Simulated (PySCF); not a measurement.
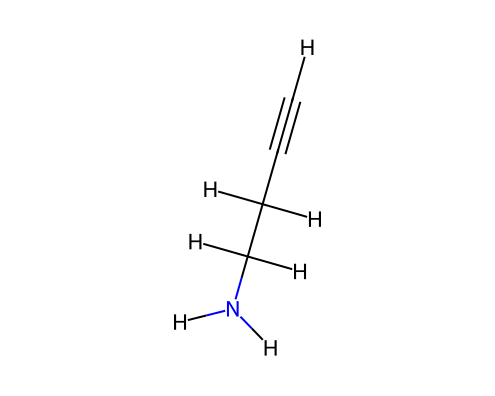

The drawing above gives the connectivity. Computed geometry: GFN2-xTB optimisation. No frequency run is at hand to confirm it as a minimum.

What does the molecule look like in three dimensions?

The molecule is C₄H₇N. Its SMILES string is `C#CCCN`. It has no ring. Among its groups: primary amine, alkyne. The point group is Cs. Coordination: 2 C linear; 2 C tetrahedral; 1 N trigonal pyramidal.

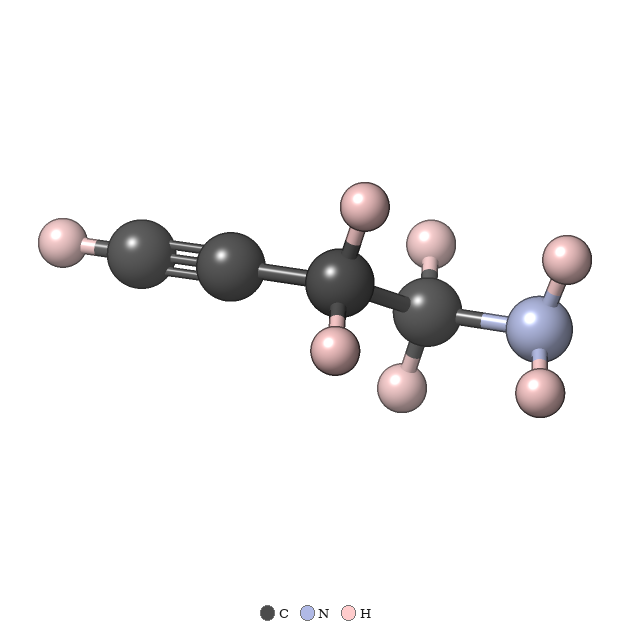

Timing: the TDDFT wB97X-D/def2-SVPD run behind this (12 atoms in its input) took 15 s (wall time) on one thread (processor not recorded).
